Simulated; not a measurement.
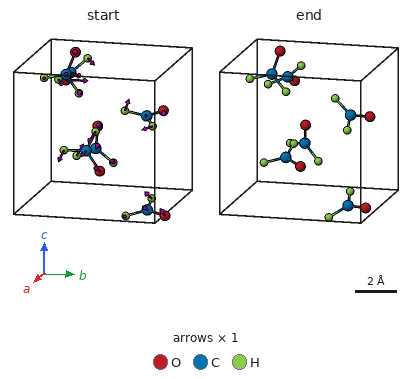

The structure of an amorphous cell of composition H$_{2}$CO before (left) and after (right) a relaxation, at one scale. The purple arrows give the displacements, at their true length.

Style: ball-and-stick. Shown: the cell of the calculation, slightly off an axis.

The cell holds 6 H2CO. The run prepares the start of a later molecular dynamics calculation, from a guessed geometry.

These are results of DFT r2SCAN, scalar-relativistic, plane waves, PAW, not measurements. (plane-wave cutoff 500 eV; k-point mesh 1 × 1 × 1; occupations fermi dirac; smearing width 0.05 eV; no spin polarisation; atoms relaxed in a fixed cell; force threshold 0.3 eV/Å; at most 15 steps)

What changed between the two?

The energy falls by 54.9 meV per atom in 10 accepted moves (12 points after the start). The largest force component goes from 1.7 to 0.3 eV/Å. The line search rejected the trial step at point 9 of the run, counted from 0. 1 step only repeated the SCF at the same geometry. The forces were under the threshold at step 7 (counted from 0), but the run went on from there. The atom that moves furthest is an O atom (1.29 Å along [−3 3 −1]). By element the largest moves are O 1.29 Å, H 1.16 Å, C 0.88 Å. The cell doesn't change. Some distances before and after: C–O 1.220 → 1.205 Å, C–H 1.104 → 1.118 Å. The run took 3 min on 1 thread of Arm Neoverse V2, with other jobs on the host, peak memory 0.68 GiB.

Limits of the set-up: the program's low-accuracy preset was used; the periodic images lie only 7.2 Å apart, so the values are limited by the cell's size.
